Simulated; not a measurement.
**CH$_{5}$BNS (charge +1): molecular dynamics (part 1 of 4)**

System: CH$_{5}$BNS, charge +1.
Method: UKS PBE-D4/cc-pVDZ.

It belongs to a series of runs on one base structure; here: dynamics from the highest image of the converged band. Figures and captions count atoms from 1; the log counts them from 0 in places.

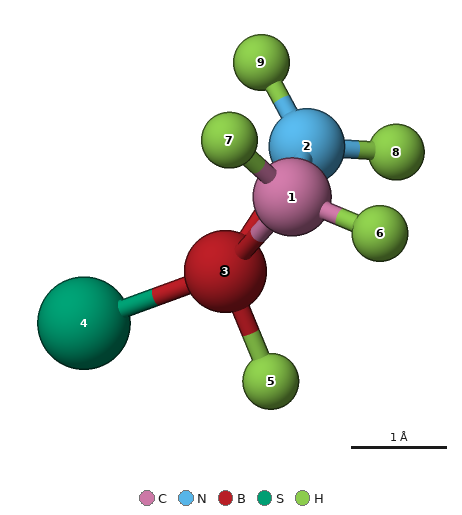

Figure 1. The input geometry (ball-and-stick view, seen at a tilt; atoms are numbered from 1 in the order of the input).

The input
```yaml
crystal:
  periodic: [false, false, false]
  atoms:
    - { symbol: C, position_ang: [0.22547, 0.925383, 0.087693] }
    - { symbol: "N", position_ang: [0.031409, -0.347738, 0.841986] }
    - { symbol: B, position_ang: [-0.134413, -0.402763, -0.730016] }
    - { symbol: S, position_ang: [0.354522, -1.596451, -1.921465] }
    - { symbol: H, position_ang: [-1.265032, -0.353364, -1.297841] }
    - { symbol: H, position_ang: [-0.54035, 1.691481, 0.271363] }
    - { symbol: H, position_ang: [1.269883, 1.271534, 0.030113] }
    - { symbol: H, position_ang: [-0.803807, -0.409776, 1.443843] }
    - { symbol: H, position_ang: [0.862318, -0.778306, 1.274312] }
total_charge: 1
magnetization:
  spin_polarized: true
basis:
  gaussian: { orbitals: cc-pVDZ }
hamiltonian:
  xc: pbe
  dispersion: d4
md:
  timestep: 0.5
  n_steps: 200
  ensemble: nve
  temperature: 300.0
  initial_velocities: maxwell_boltzmann
  seed: 5732
```

Run on 2 threads of Arm Neoverse V1, 24 GiB of memory available, shared host.

Launch command:
```bash
dft run input.yaml --threads 2 --pin off --max-ram 3072MiB --backend cpu --events-out ev --progress --plain --runs-dir out
```

The program's output
```
Engine: dft, aarch64-unknown-linux-gnu
Functional definition: PBE
  parameter kappa = 0.804
  parameter beta = 0.06672455060314922
  exchange = pbe_x(kappa = kappa, mu = beta*pi^2/3)
  correlation = pbe_c(beta = beta)
1073 factors; their error is unknown
mean field evaluation 1: about -14082.1198 eV, gradient 6.2e1 eV
mean field evaluation 2: about -14000.7689 eV, gradient 1.3e2 eV
mean field evaluation 4: about -14091.5210 eV, gradient 3.5e1 eV
mean field evaluation 8: about -14102.1818 eV, gradient 1.2e0 eV
mean field evaluation 16: about -14102.1438 eV, gradient 3.4e-3 eV
mean field evaluation 32: about -14102.2986 eV, gradient 7.5e-3 eV
mean field -14102.29859529 eV, -518.2499144957 hartree, gradient 3.5e-5 eV, S^2 0.656276; 7 other end points of the search recorded, 0 dependent functions left out
the calculation of the forces begins
reference -14102.29862653 eV, -518.2499156438 hartree; 19, 19 occupied and 66, 66 virtual orbitals, 1073 factors
md step     0: t =     0.00 fs  T =   300.0 K  F+E_penalty+E_count = -14102.44267379 eV  E_kin = 0.271446 eV  conserved = -14102.17122779 eV  (147 SCF iters)
these checks for a lower state are left out or cut short: starts, cluster_reference, orbital_swaps, neighbouring_geometries, increment
1073 factors; their error is unknown
mean field -14102.29641244 eV, -518.2498342775 hartree, gradient 1.2e-5 eV, S^2 0.648721; 0 other end points of the search recorded, 0 dependent functions left out
the calculation of the forces begins
reference -14102.29644365 eV, -518.2498354245 hartree; 19, 19 occupied and 66, 66 virtual orbitals, 1073 factors
md step     1: t =     0.50 fs  T =   297.7 K  F+E_penalty+E_count = -14102.44059440 eV  E_kin = 0.269398 eV  conserved = -14102.17119643 eV  (38 SCF iters, 3 dispersion substeps)
[... from here on the SCF iterations and repeated set-up lines of each step are left out, up to the last step ...]
md step     2: t =     1.00 fs  T =   291.2 K  F+E_penalty+E_count = -14102.43460532 eV  E_kin = 0.263477 eV  conserved = -14102.17112787 eV  (38 SCF iters, 3 dispersion substeps)
md step     3: t =     1.50 fs  T =   281.5 K  F+E_penalty+E_count = -14102.42575034 eV  E_kin = 0.254703 eV  conserved = -14102.17104736 eV  (38 SCF iters, 3 dispersion substeps)
md step     4: t =     2.00 fs  T =   270.0 K  F+E_penalty+E_count = -14102.41527119 eV  E_kin = 0.244288 eV  conserved = -14102.17098363 eV  (38 SCF iters, 3 dispersion substeps)
md step     5: t =     2.50 fs  T =   257.7 K  F+E_penalty+E_count = -14102.40416630 eV  E_kin = 0.233210 eV  conserved = -14102.17095607 eV  (37 SCF iters, 3 dispersion substeps)
md step     6: t =     3.00 fs  T =   245.3 K  F+E_penalty+E_count = -14102.39289230 eV  E_kin = 0.221926 eV  conserved = -14102.17096592 eV  (38 SCF iters, 3 dispersion substeps)
md step     7: t =     3.50 fs  T =   232.5 K  F+E_penalty+E_count = -14102.38133895 eV  E_kin = 0.210342 eV  conserved = -14102.17099717 eV  (38 SCF iters, 3 dispersion substeps)
md step     8: t =     4.00 fs  T =   218.9 K  F+E_penalty+E_count = -14102.36906806 eV  E_kin = 0.198043 eV  conserved = -14102.17102547 eV  (37 SCF iters, 3 dispersion substeps)
md step     9: t =     4.50 fs  T =   204.1 K  F+E_penalty+E_count = -14102.35568257 eV  E_kin = 0.184653 eV  conserved = -14102.17102975 eV  (38 SCF iters, 3 dispersion substeps)
md step    10: t =     5.00 fs  T =   188.0 K  F+E_penalty+E_count = -14102.34115011 eV  E_kin = 0.170149 eV  conserved = -14102.17100063 eV  (38 SCF iters, 3 dispersion substeps)
md step    11: t =     5.50 fs  T =   171.3 K  F+E_penalty+E_count = -14102.32595189 eV  E_kin = 0.155010 eV  conserved = -14102.17094219 eV  (37 SCF iters, 3 dispersion substeps)
md step    12: t =     6.00 fs  T =   154.9 K  F+E_penalty+E_count = -14102.31102091 eV  E_kin = 0.140152 eV  conserved = -14102.17086918 eV  (38 SCF iters, 3 dispersion substeps)
md step    13: t =     6.50 fs  T =   140.0 K  F+E_penalty+E_count = -14102.29751333 eV  E_kin = 0.126712 eV  conserved = -14102.17080116 eV  (39 SCF iters, 3 dispersion substeps)
md step    14: t =     7.00 fs  T =   127.9 K  F+E_penalty+E_count = -14102.28650406 eV  E_kin = 0.115748 eV  conserved = -14102.17075582 eV  (38 SCF iters, 3 dispersion substeps)
md step    15: t =     7.50 fs  T =   119.3 K  F+E_penalty+E_count = -14102.27870837 eV  E_kin = 0.107964 eV  conserved = -14102.17074395 eV  (31 SCF iters, 3 dispersion substeps)
md step    16: t =     8.00 fs  T =   114.4 K  F+E_penalty+E_count = -14102.27431354 eV  E_kin = 0.103547 eV  conserved = -14102.17076615 eV  (30 SCF iters, 3 dispersion substeps)
md step    17: t =     8.50 fs  T =   112.9 K  F+E_penalty+E_count = -14102.27297158 eV  E_kin = 0.102159 eV  conserved = -14102.17081258 eV  (31 SCF iters, 3 dispersion substeps)
md step    18: t =     9.00 fs  T =   113.9 K  F+E_penalty+E_count = -14102.27395685 eV  E_kin = 0.103091 eV  conserved = -14102.17086584 eV  (38 SCF iters, 3 dispersion substeps)
md step    19: t =     9.50 fs  T =   116.6 K  F+E_penalty+E_count = -14102.27644061 eV  E_kin = 0.105534 eV  conserved = -14102.17090690 eV  (38 SCF iters, 3 dispersion substeps)
md step    20: t =    10.00 fs  T =   120.3 K  F+E_penalty+E_count = -14102.27978812 eV  E_kin = 0.108866 eV  conserved = -14102.17092240 eV  (38 SCF iters, 3 dispersion substeps)
md step    21: t =    10.50 fs  T =   124.7 K  F+E_penalty+E_count = -14102.28376357 eV  E_kin = 0.112853 eV  conserved = -14102.17091066 eV  (38 SCF iters, 3 dispersion substeps)
md step    22: t =    11.00 fs  T =   130.0 K  F+E_penalty+E_count = -14102.28855131 eV  E_kin = 0.117668 eV  conserved = -14102.17088336 eV  (38 SCF iters, 3 dispersion substeps)
md step    23: t =    11.50 fs  T =   136.7 K  F+E_penalty+E_count = -14102.29457317 eV  E_kin = 0.123713 eV  conserved = -14102.17086031 eV  (38 SCF iters, 3 dispersion substeps)
md step    24: t =    12.00 fs  T =   145.1 K  F+E_penalty+E_count = -14102.30217982 eV  E_kin = 0.131319 eV  conserved = -14102.17086055 eV  (38 SCF iters, 3 dispersion substeps)
md step    25: t =    12.50 fs  T =   155.2 K  F+E_penalty+E_count = -14102.31135873 eV  E_kin = 0.140466 eV  conserved = -14102.17089271 eV  (38 SCF iters, 3 dispersion substeps)
md step    26: t =    13.00 fs  T =   166.5 K  F+E_penalty+E_count = -14102.32159916 eV  E_kin = 0.150647 eV  conserved = -14102.17095186 eV  (38 SCF iters, 3 dispersion substeps)
md step    27: t =    13.50 fs  T =   177.9 K  F+E_penalty+E_count = -14102.33196911 eV  E_kin = 0.160947 eV  conserved = -14102.17102198 eV  (38 SCF iters, 3 dispersion substeps)
md step    28: t =    14.00 fs  T =   188.2 K  F+E_penalty+E_count = -14102.34136127 eV  E_kin = 0.170277 eV  conserved = -14102.17108397 eV  (36 SCF iters, 3 dispersion substeps)
md step    29: t =    14.50 fs  T =   196.4 K  F+E_penalty+E_count = -14102.34879402 eV  E_kin = 0.177672 eV  conserved = -14102.17112217 eV  (36 SCF iters, 3 dispersion substeps)
md step    30: t =    15.00 fs  T =   201.7 K  F+E_penalty+E_count = -14102.35365508 eV  E_kin = 0.182525 eV  conserved = -14102.17112993 eV  (36 SCF iters, 3 dispersion substeps)
md step    31: t =    15.50 fs  T =   204.1 K  F+E_penalty+E_count = -14102.35580917 eV  E_kin = 0.184699 eV  conserved = -14102.17111028 eV  (36 SCF iters, 3 dispersion substeps)
md step    32: t =    16.00 fs  T =   203.9 K  F+E_penalty+E_count = -14102.35555193 eV  E_kin = 0.184478 eV  conserved = -14102.17107408 eV  (36 SCF iters, 3 dispersion substeps)
md step    33: t =    16.50 fs  T =   201.6 K  F+E_penalty+E_count = -14102.35344039 eV  E_kin = 0.182405 eV  conserved = -14102.17103577 eV  (36 SCF iters, 3 dispersion substeps)
md step    34: t =    17.00 fs  T =   197.9 K  F+E_penalty+E_count = -14102.35006706 eV  E_kin = 0.179059 eV  conserved = -14102.17100827 eV  (38 SCF iters, 3 dispersion substeps)
md step    35: t =    17.50 fs  T =   193.3 K  F+E_penalty+E_count = -14102.34585777 eV  E_kin = 0.174859 eV  conserved = -14102.17099856 eV  (38 SCF iters, 3 dispersion substeps)
md step    36: t =    18.00 fs  T =   187.8 K  F+E_penalty+E_count = -14102.34096311 eV  E_kin = 0.169958 eV  conserved = -14102.17100528 eV  (38 SCF iters, 3 dispersion substeps)
md step    37: t =    18.50 fs  T =   181.5 K  F+E_penalty+E_count = -14102.33528003 eV  E_kin = 0.164261 eV  conserved = -14102.17101951 eV  (38 SCF iters, 3 dispersion substeps)
md step    38: t =    19.00 fs  T =   174.1 K  F+E_penalty+E_count = -14102.32859198 eV  E_kin = 0.157564 eV  conserved = -14102.17102840 eV  (37 SCF iters, 3 dispersion substeps)
md step    39: t =    19.50 fs  T =   165.5 K  F+E_penalty+E_count = -14102.32076763 eV  E_kin = 0.149747 eV  conserved = -14102.17102084 eV  (38 SCF iters, 3 dispersion substeps)
md step    40: t =    20.00 fs  T =   155.8 K  F+E_penalty+E_count = -14102.31192791 eV  E_kin = 0.140934 eV  conserved = -14102.17099380 eV  (37 SCF iters, 3 dispersion substeps)
md step    41: t =    20.50 fs  T =   145.4 K  F+E_penalty+E_count = -14102.30249299 eV  E_kin = 0.131539 eV  conserved = -14102.17095406 eV  (38 SCF iters, 3 dispersion substeps)
md step    42: t =    21.00 fs  T =   135.0 K  F+E_penalty+E_count = -14102.29307833 eV  E_kin = 0.122163 eV  conserved = -14102.17091506 eV  (38 SCF iters, 3 dispersion substeps)
md step    43: t =    21.50 fs  T =   125.3 K  F+E_penalty+E_count = -14102.28428922 eV  E_kin = 0.113400 eV  conserved = -14102.17088931 eV  (37 SCF iters, 3 dispersion substeps)
md step    44: t =    22.00 fs  T =   116.8 K  F+E_penalty+E_count = -14102.27652944 eV  E_kin = 0.105648 eV  conserved = -14102.17088113 eV  (36 SCF iters, 3 dispersion substeps)
md step    45: t =    22.50 fs  T =   109.5 K  F+E_penalty+E_count = -14102.26993402 eV  E_kin = 0.099050 eV  conserved = -14102.17088446 eV  (36 SCF iters, 3 dispersion substeps)
md step    46: t =    23.00 fs  T =   103.4 K  F+E_penalty+E_count = -14102.26445706 eV  E_kin = 0.093569 eV  conserved = -14102.17088765 eV  (37 SCF iters, 3 dispersion substeps)
md step    47: t =    23.50 fs  T =    98.5 K  F+E_penalty+E_count = -14102.26004734 eV  E_kin = 0.089166 eV  conserved = -14102.17088085 eV  (36 SCF iters, 3 dispersion substeps)
md step    48: t =    24.00 fs  T =    95.0 K  F+E_penalty+E_count = -14102.25680256 eV  E_kin = 0.085942 eV  conserved = -14102.17086033 eV  (36 SCF iters, 3 dispersion substeps)
md step    49: t =    24.50 fs  T =    93.1 K  F+E_penalty+E_count = -14102.25503003 eV  E_kin = 0.084201 eV  conserved = -14102.17082891 eV  (36 SCF iters, 3 dispersion substeps)
md step    50: t =    25.00 fs  T =    93.3 K  F+E_penalty+E_count = -14102.25520774 eV  E_kin = 0.084415 eV  conserved = -14102.17079293 eV  (36 SCF iters, 3 dispersion substeps)
md step    51: t =    25.50 fs  T =    96.3 K  F+E_penalty+E_count = -14102.25788876 eV  E_kin = 0.087130 eV  conserved = -14102.17075861 eV  (38 SCF iters, 3 dispersion substeps)
md step    52: t =    26.00 fs  T =   102.6 K  F+E_penalty+E_count = -14102.26360101 eV  E_kin = 0.092871 eV  conserved = -14102.17073015 eV  (38 SCF iters, 3 dispersion substeps)
md step    53: t =    26.50 fs  T =   112.8 K  F+E_penalty+E_count = -14102.27277912 eV  E_kin = 0.102071 eV  conserved = -14102.17070806 eV  (39 SCF iters, 3 dispersion substeps)
md step    54: t =    27.00 fs  T =   127.2 K  F+E_penalty+E_count = -14102.28575517 eV  E_kin = 0.115066 eV  conserved = -14102.17068868 eV  (38 SCF iters, 3 dispersion substeps)
md step    55: t =    27.50 fs  T =   146.1 K  F+E_penalty+E_count = -14102.30282330 eV  E_kin = 0.132162 eV  conserved = -14102.17066165 eV  (39 SCF iters, 3 dispersion substeps)
md step    56: t =    28.00 fs  T =   170.0 K  F+E_penalty+E_count = -14102.32439356 eV  E_kin = 0.153781 eV  conserved = -14102.17061284 eV  (38 SCF iters, 3 dispersion substeps)
md step    57: t =    28.50 fs  T =   199.7 K  F+E_penalty+E_count = -14102.35121665 eV  E_kin = 0.180691 eV  conserved = -14102.17052538 eV  (43 SCF iters, 3 dispersion substeps)
md step    58: t =    29.00 fs  T =   236.8 K  F+E_penalty+E_count = -14102.38464751 eV  E_kin = 0.214265 eV  conserved = -14102.17038279 eV  (47 SCF iters, 3 dispersion substeps)
md step    59: t =    29.50 fs  T =   283.7 K  F+E_penalty+E_count = -14102.42689370 eV  E_kin = 0.256721 eV  conserved = -14102.17017221 eV  (106 SCF iters, 3 dispersion substeps)
md step    60: t =    30.00 fs  T =   340.5 K  F+E_penalty+E_count = -14102.47852702 eV  E_kin = 0.308104 eV  conserved = -14102.17042341 eV  (57 SCF iters, 3 dispersion substeps)
md step    61: t =    30.50 fs  T =   405.3 K  F+E_penalty+E_count = -14102.53710983 eV  E_kin = 0.366684 eV  conserved = -14102.17042581 eV  (41 SCF iters, 3 dispersion substeps)
md step    62: t =    31.00 fs  T =   477.6 K  F+E_penalty+E_count = -14102.60265436 eV  E_kin = 0.432183 eV  conserved = -14102.17047120 eV  (39 SCF iters, 3 dispersion substeps)
md step    63: t =    31.50 fs  T =   557.0 K  F+E_penalty+E_count = -14102.67456304 eV  E_kin = 0.503995 eV  conserved = -14102.17056819 eV  (35 SCF iters, 3 dispersion substeps)
md step    64: t =    32.00 fs  T =   641.9 K  F+E_penalty+E_count = -14102.75147864 eV  E_kin = 0.580767 eV  conserved = -14102.17071195 eV  (33 SCF iters, 3 dispersion substeps)
md step    65: t =    32.50 fs  T =   730.0 K  F+E_penalty+E_count = -14102.83137146 eV  E_kin = 0.660481 eV  conserved = -14102.17089052 eV  (33 SCF iters, 3 dispersion substeps)
md step    66: t =    33.00 fs  T =   818.6 K  F+E_penalty+E_count = -14102.91174104 eV  E_kin = 0.740646 eV  conserved = -14102.17109462 eV  (33 SCF iters, 3 dispersion substeps)
md step    67: t =    33.50 fs  T =   904.6 K  F+E_penalty+E_count = -14102.98979130 eV  E_kin = 0.818471 eV  conserved = -14102.17132080 eV  (32 SCF iters, 3 dispersion substeps)
md step    68: t =    34.00 fs  T =   984.7 K  F+E_penalty+E_count = -14103.06251834 eV  E_kin = 0.890952 eV  conserved = -14102.17156620 eV  (32 SCF iters, 3 dispersion substeps)
md step    69: t =    34.50 fs  T =  1055.5 K  F+E_penalty+E_count = -14103.12680326 eV  E_kin = 0.954995 eV  conserved = -14102.17180863 eV  (31 SCF iters, 3 dispersion substeps)
md step    70: t =    35.00 fs  T =  1113.8 K  F+E_penalty+E_count = -14103.17977782 eV  E_kin = 1.007793 eV  conserved = -14102.17198525 eV  (31 SCF iters, 3 dispersion substeps)
md step    71: t =    35.50 fs  T =  1158.0 K  F+E_penalty+E_count = -14103.21975421 eV  E_kin = 1.047769 eV  conserved = -14102.17198488 eV  (31 SCF iters, 3 dispersion substeps)
md step    72: t =    36.00 fs  T =  1189.2 K  F+E_penalty+E_count = -14103.24774614 eV  E_kin = 1.076050 eV  conserved = -14102.17169601 eV  (31 SCF iters, 3 dispersion substeps)
md step    73: t =    36.50 fs  T =  1213.3 K  F+E_penalty+E_count = -14103.26889433 eV  E_kin = 1.097786 eV  conserved = -14102.17110880 eV  (31 SCF iters, 3 dispersion substeps)
md step    74: t =    37.00 fs  T =  1239.9 K  F+E_penalty+E_count = -14103.29235638 eV  E_kin = 1.121930 eV  conserved = -14102.17042642 eV  (32 SCF iters, 3 dispersion substeps)
md step    75: t =    37.50 fs  T =  1280.0 K  F+E_penalty+E_count = -14103.32822014 eV  E_kin = 1.158172 eV  conserved = -14102.17004807 eV  (31 SCF iters, 3 dispersion substeps)
md step    76: t =    38.00 fs  T =  1339.0 K  F+E_penalty+E_count = -14103.38187915 eV  E_kin = 1.211556 eV  conserved = -14102.17032312 eV  (31 SCF iters, 3 dispersion substeps)
md step    77: t =    38.50 fs  T =  1412.5 K  F+E_penalty+E_count = -14103.44931404 eV  E_kin = 1.278066 eV  conserved = -14102.17124845 eV  (31 SCF iters, 3 dispersion substeps)
md step    78: t =    39.00 fs  T =  1486.4 K  F+E_penalty+E_count = -14103.51732689 eV  E_kin = 1.344901 eV  conserved = -14102.17242556 eV  (31 SCF iters, 3 dispersion substeps)
md step    79: t =    39.50 fs  T =  1542.7 K  F+E_penalty+E_count = -14103.56918492 eV  E_kin = 1.395836 eV  conserved = -14102.17334908 eV  (31 SCF iters, 3 dispersion substeps)
md step    80: t =    40.00 fs  T =  1567.2 K  F+E_penalty+E_count = -14103.59174238 eV  E_kin = 1.418012 eV  conserved = -14102.17373041 eV  (31 SCF iters, 3 dispersion substeps)
md step    81: t =    40.50 fs  T =  1553.9 K  F+E_penalty+E_count = -14103.57961265 eV  E_kin = 1.406030 eV  conserved = -14102.17358291 eV  (31 SCF iters, 3 dispersion substeps)
md step    82: t =    41.00 fs  T =  1505.3 K  F+E_penalty+E_count = -14103.53509592 eV  E_kin = 1.361995 eV  conserved = -14102.17310076 eV  (31 SCF iters, 3 dispersion substeps)
md step    83: t =    41.50 fs  T =  1429.0 K  F+E_penalty+E_count = -14103.46547597 eV  E_kin = 1.292980 eV  conserved = -14102.17249589 eV  (31 SCF iters, 3 dispersion substeps)
md step    84: t =    42.00 fs  T =  1335.1 K  F+E_penalty+E_count = -14103.37995223 eV  E_kin = 1.208041 eV  conserved = -14102.17191142 eV  (32 SCF iters, 3 dispersion substeps)
md step    85: t =    42.50 fs  T =  1233.5 K  F+E_penalty+E_count = -14103.28752143 eV  E_kin = 1.116114 eV  conserved = -14102.17140772 eV  (32 SCF iters, 3 dispersion substeps)
md step    86: t =    43.00 fs  T =  1132.9 K  F+E_penalty+E_count = -14103.19603299 eV  E_kin = 1.025040 eV  conserved = -14102.17099323 eV  (33 SCF iters, 3 dispersion substeps)
md step    87: t =    43.50 fs  T =  1040.4 K  F+E_penalty+E_count = -14103.11201488 eV  E_kin = 0.941357 eV  conserved = -14102.17065779 eV  (32 SCF iters, 3 dispersion substeps)
md step    88: t =    44.00 fs  T =   962.0 K  F+E_penalty+E_count = -14103.04078575 eV  E_kin = 0.870392 eV  conserved = -14102.17039398 eV  (33 SCF iters, 3 dispersion substeps)
md step    89: t =    44.50 fs  T =   902.2 K  F+E_penalty+E_count = -14102.98653494 eV  E_kin = 0.816330 eV  conserved = -14102.17020524 eV  (33 SCF iters, 3 dispersion substeps)
md step    90: t =    45.00 fs  T =   864.4 K  F+E_penalty+E_count = -14102.95224614 eV  E_kin = 0.782142 eV  conserved = -14102.17010425 eV  (32 SCF iters, 3 dispersion substeps)
md step    91: t =    45.50 fs  T =   850.3 K  F+E_penalty+E_count = -14102.93948180 eV  E_kin = 0.769373 eV  conserved = -14102.17010857 eV  (33 SCF iters, 3 dispersion substeps)
md step    92: t =    46.00 fs  T =   859.7 K  F+E_penalty+E_count = -14102.94810283 eV  E_kin = 0.777867 eV  conserved = -14102.17023585 eV  (33 SCF iters, 3 dispersion substeps)
md step    93: t =    46.50 fs  T =   890.2 K  F+E_penalty+E_count = -14102.97600095 eV  E_kin = 0.805500 eV  conserved = -14102.17050136 eV  (33 SCF iters, 3 dispersion substeps)
md step    94: t =    47.00 fs  T =   937.2 K  F+E_penalty+E_count = -14103.01888998 eV  E_kin = 0.847973 eV  conserved = -14102.17091679 eV  (32 SCF iters, 3 dispersion substeps)
md step    95: t =    47.50 fs  T =   993.2 K  F+E_penalty+E_count = -14103.07018233 eV  E_kin = 0.898695 eV  conserved = -14102.17148759 eV  (33 SCF iters, 3 dispersion substeps)
md step    96: t =    48.00 fs  T =  1048.6 K  F+E_penalty+E_count = -14103.12100893 eV  E_kin = 0.948808 eV  conserved = -14102.17220107 eV  (31 SCF iters, 3 dispersion substeps)
md step    97: t =    48.50 fs  T =  1091.5 K  F+E_penalty+E_count = -14103.16057327 eV  E_kin = 0.987575 eV  conserved = -14102.17299815 eV  (31 SCF iters, 3 dispersion substeps)
md step    98: t =    49.00 fs  T =  1109.1 K  F+E_penalty+E_count = -14103.17726756 eV  E_kin = 1.003543 eV  conserved = -14102.17372442 eV  (31 SCF iters, 3 dispersion substeps)
md step    99: t =    49.50 fs  T =  1090.9 K  F+E_penalty+E_count = -14103.16120601 eV  E_kin = 0.987108 eV  conserved = -14102.17409813 eV  (31 SCF iters, 3 dispersion substeps)
```

Cost: the PBE-D4/cc-pVDZ dynamics run behind this (9 atoms in its input) took 7.4 min of wall time on 2 threads of Arm Neoverse V1. The machine was shared, and the program was a development build.
